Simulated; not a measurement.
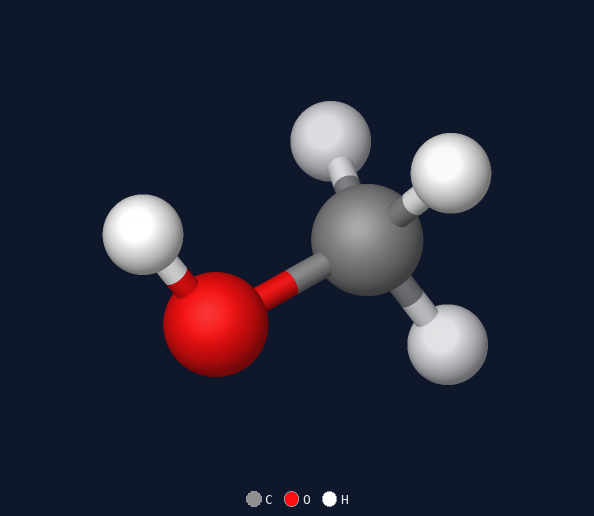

Rendered structure (ball-and-stick style). Every bond is drawn as one stick, whatever its order.

The geometry was computed by an optimisation with PBE0-D4/def2-TZVP. No frequency run is at hand to confirm it as a minimum.

Count the atoms of each element.

CH4O, 6 atoms: 1 carbon, 4 hydrogen and 1 oxygen.

How many bonds of each kind are drawn?

3 C–H, 1 C–O, 1 O–H. Sticks follow a distance rule.

How many sets of symmetry-equivalent atoms are there?

5: 1 C, 1 O, 1 H, 2 H, 1 H.

More results for the same structure follow; atom numbers are the same in all pictures, views and colours differ.

## Shape

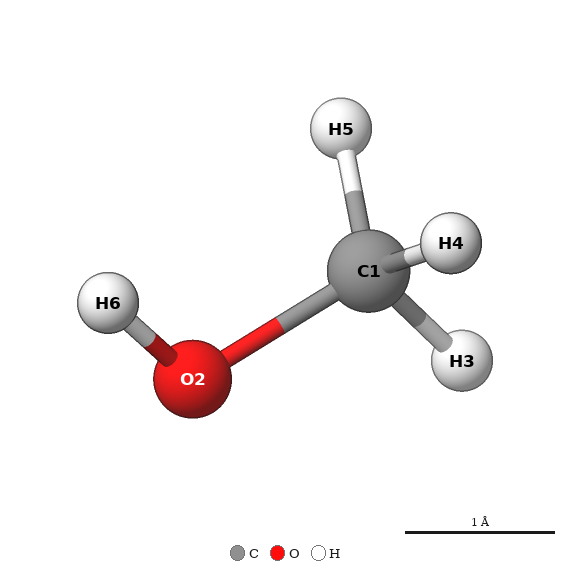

No frequency run is at hand to confirm it as a minimum.

What are the angles O2–C1–H3, O2–C1–H4, H3–C1–H4, H4–C1–H5, C1–O2–H6?

| angle | degrees |
| --- | --- |
| O2–C1–H3 | 107.1 |
| O2–C1–H4 | 112.4 |
| H3–C1–H4 | 108.1 |
| H4–C1–H5 | 108.6 |
| C1–O2–H6 | 108.5 |

## Electronic properties

No frequency run is at hand to confirm it as a minimum. Level of theory: RKS PBE0-D4/def2-TZVPPD.

What is the HOMO energy (Kohn–Sham orbital)?

−7.98 eV.

Give the HOMO–LUMO gap at this level.

8.22 eV.

## Dipole moment

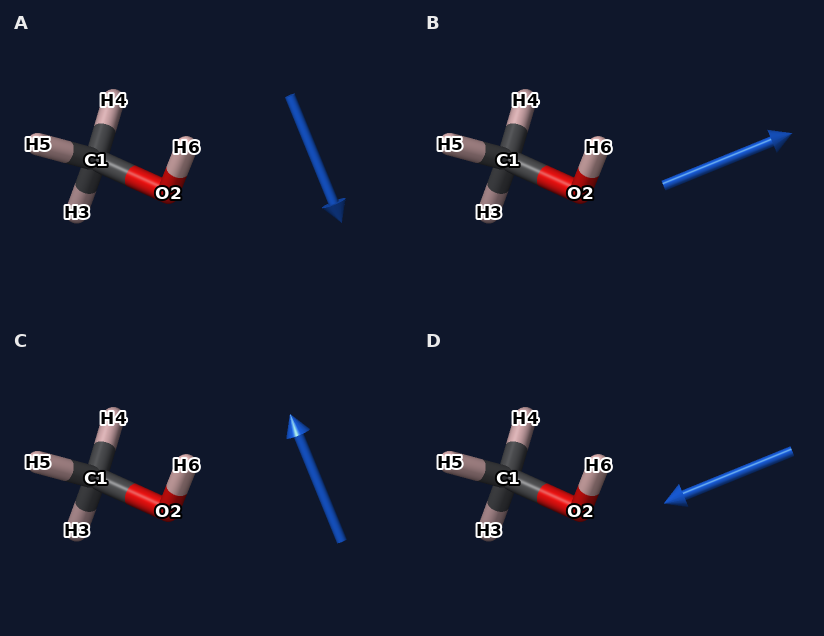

The same molecule four times, each with an arrow. No frequency run is at hand to confirm it as a minimum. Method: RKS PBE0-D4/def2-TZVP.

Which arrow points along the dipole moment, from the negative to the positive end?

C. The dipole moment is 1.67 D; it points from the side of O2, H3 to the side of H4, H5 (the outermost atoms at the two ends).

## Charges

The questions are on Mulliken charges. No frequency run is at hand to confirm it as a minimum. Level of theory: RKS PBE0-D4/def2-TZVP.

Give the Mulliken charges atom by atom.

| atom | value (e) |
| --- | --- |
| C1 | −0.19 |
| O2 | −0.46 |
| H3 | 0.13 |
| H4 | 0.11 |
| H5 | 0.11 |
| H6 | 0.31 |

Mulliken values depend strongly on the basis set and can even reverse the polarity of a bond.

Wall time of the runs with 6 atoms in the input: PBE0-D4/def2-TZVPPD, 0.5 s; PBE0-D4/def2-TZVP relaxation, 1.6 s. They ran on 4 threads of Arm Neoverse V2. Launch command: `dft run in.yaml --threads 4 --pin off --events-out ev --progress --plain --max-ram 9574MiB`. Each time covers all that its run computed. The hosts were shared with other jobs. The program was a development build.
